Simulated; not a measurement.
# Electron bands of 1T-HgI₂ monolayer in an electric field

1T-HgI₂ monolayer, a = 4.188 Å in the plane. A PBEsol calculation by the program (a plane-wave cutoff of 420 eV and 18 × 18 × 1 k-points). The field stands at right angles to the layer. Each panel has its zero at its own valence-band top.

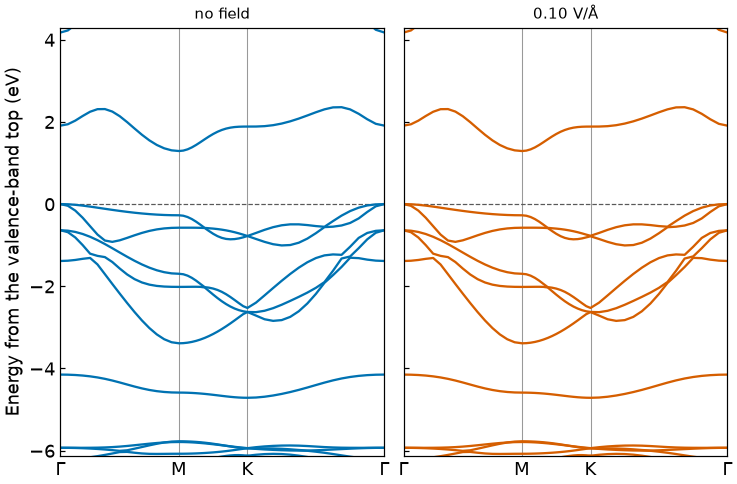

| field | gap on the path (eV) | smallest vertical gap (eV) | valence top | conduction bottom |
| --- | --- | --- | --- | --- |
| no field | 1.29 | 1.56 | Γ | M |
| 0.10 V/Å | 1.29 | 1.56 | Γ | M |

The gap on this path changes by less than 0.01 eV. PBEsol as a rule gives too small a gap, so the measured one is probably larger. Spin–orbit coupling is left out.

Wall times of the underlying runs (PBEsol-D3(BJ), HgI2, 3 atoms, k-mesh 18×18×1, cutoff 420 eV), all on 4 threads of Arm Neoverse V2, shared host:

| run | wall time |
| --- | --- |
| SCF, bands and DOS | 21 s |
| SCF and bands | 19 s |
